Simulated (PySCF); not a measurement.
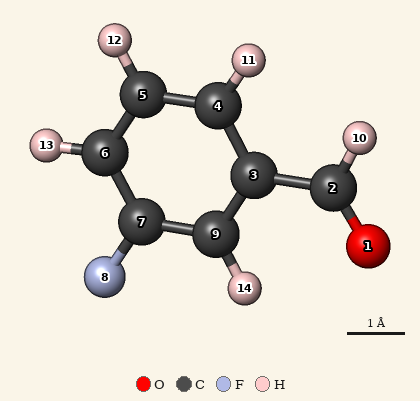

*The structure (ball-and-stick view, seen at a tilt; atoms are numbered from 1 in the order of the input).*

Bond lengths as drawn: C–C 1.38 to 1.48 Å, C–F 1.33 Å, C–H 1.09 to 1.12 Å and C–O 1.20 Å.

# C₇H₅FO: spin–spin coupling calculation

The run: spin–spin coupling calculation of C₇H₅FO, SMILES O=Cc1cccc(F)c1. Method and program: B3LYP/pcSseg-1 H:pcJ-1 F:pcJ-1 indirect spin-spin coupling, non-relativistic, gas phase (PySCF 2.14.0).

The geometry comes from this level: PBE0-D3(BJ)/def2-SVP.

The program's output
```
coarse grid: 12880 points
cycle   1  E = -444.5426460899  dE =  1.590e+00  |g| = 9.137e-01  |ddm| = 3.695e+00
cycle   2  E = -443.9603700600  dE =  5.823e-01  |g| = 1.931e+00  |ddm| = 3.838e+00
cycle   3  E = -444.6893194825  dE = -7.289e-01  |g| = 2.473e-01  |ddm| = 3.155e+00
cycle   4  E = -444.7002866362  dE = -1.097e-02  |g| = 1.088e-01  |ddm| = 3.280e-01
cycle   5  E = -444.7023807977  dE = -2.094e-03  |g| = 3.900e-02  |ddm| = 1.170e-01
cycle   6  E = -444.7027805448  dE = -3.997e-04  |g| = 9.755e-03  |ddm| = 4.302e-02
cycle   7  E = -444.7028028957  dE = -2.235e-05  |g| = 3.119e-03  |ddm| = 1.118e-02
cycle   8  E = -444.7028050510  dE = -2.155e-06  |g| = 7.254e-04  |ddm| = 3.614e-03
final grid: 128128 points
cycle   9  E = -444.7865485579  dE = -6.207e-05  |g| = 7.629e-03  |ddm| = 2.946e-02
cycle  10  E = -444.7865230060  dE =  2.555e-05  |g| = 1.387e-02  |ddm| = 1.933e-02
cycle  11  E = -444.7865598571  dE = -3.685e-05  |g| = 2.286e-03  |ddm| = 1.518e-02
cycle  12  E = -444.7865608484  dE = -9.913e-07  |g| = 4.900e-04  |ddm| = 2.522e-03
cycle  13  E = -444.7865608819  dE = -3.346e-08  |g| = 1.778e-04  |ddm| = 5.242e-04
cycle  14  E = -444.7865608876  dE = -5.762e-09  |g| = 3.628e-05  |ddm| = 1.852e-04
cycle  15  E = -444.7865608879  dE = -2.526e-10  |g| = 1.713e-05  |ddm| = 4.617e-05
```

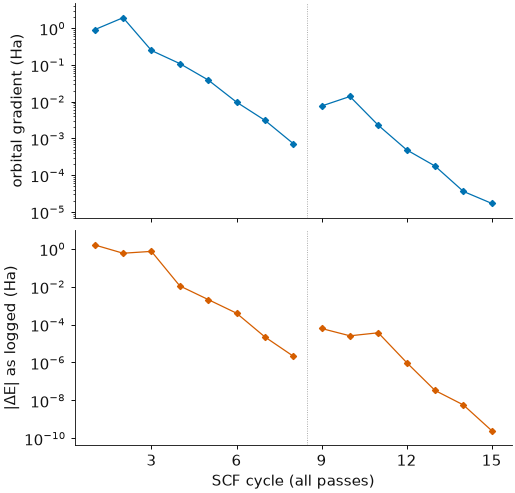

*Convergence of the self-consistent field: orbital gradient and size of the energy change against the SCF cycle. The dotted line marks the change from a coarse to the final integration grid.*

The first 8 cycles use a coarse grid, the final grid takes over at cycle 9, and the field converges after 15 cycles in all.

```
converged SCF energy = -444.7865608879

Indirect spin-spin couplings (Hz)
  i      j    bonds     total        FC       PSO       DSO        SD
  7 F    9 H    5      3.094     2.989     1.094    -1.044     0.055
  7 F   10 H    5     -0.264     0.446     0.822    -1.395    -0.136
  7 F   11 H    4      4.525     4.702     1.328    -1.373    -0.132
  7 F   12 H    3      8.091    11.711    -2.691    -0.058    -0.871
  7 F   13 H    3      8.875    12.632    -2.887    -0.034    -0.836
  9 H   10 H    4      0.211    -0.124    -1.539     1.874         -
  9 H   13 H    4     -0.202     0.091     1.411    -1.704         -
 10 H   11 H    3      8.323     8.536     0.140    -0.353         -
 10 H   12 H    4      0.528     0.837     1.445    -1.755         -
 10 H   13 H    4      0.968     1.295     1.493    -1.820         -
 11 H   12 H    3      9.233     9.453     0.151    -0.371         -
 11 H   13 H    5      0.203     0.517     1.462    -1.776         -
 12 H   13 H    4      2.535     2.840     1.592    -1.896         -
```

The run was set up as follows.

Input
```
{"job": {"xc": "B3LYP", "basis": {"default": "pcSseg-1", "H": "pcJ-1", "F": "pcJ-1"}, "nuclei": ["H", "F", "P", "Si", "B"], "kind": "j"}, "charge": 0, "multiplicity": 1}
O      2.774323    -1.220272     0.995217
C      2.310622    -0.420569     0.223229
C      0.862728    -0.142656     0.078803
C      0.417048     0.807666    -0.843923
C     -0.947324     1.060929    -0.972209
C     -1.863494     0.368557    -0.183839
C     -1.399240    -0.576117     0.730704
F     -2.281331    -1.232754     1.478655
C     -0.048923    -0.843681     0.876070
H      2.968567     0.180436    -0.455383
H      1.142722     1.346250    -1.459358
H     -1.305197     1.802034    -1.690130
H     -2.937698     0.546292    -0.263049
H      0.310954    -1.583831     1.593220
```

The first line tells a small driver script what to run in PySCF; the rest is the geometry in Å.

Launched with:
```bash
OMP_NUM_THREADS=1 python <driver script> task.json out
```

Results in brief

```tsv
quantity	value
outcome	converged
total energy	−444.786561 hartree
HOMO	−7.49 eV
LUMO	−2.30 eV
dipole moment	3.61 D
hardware	1 CPU thread, shared host
wall time	35 s
peak memory	1 GiB
```

Hardware used: one thread of Arm Neoverse V2. The machine was shared with other jobs.
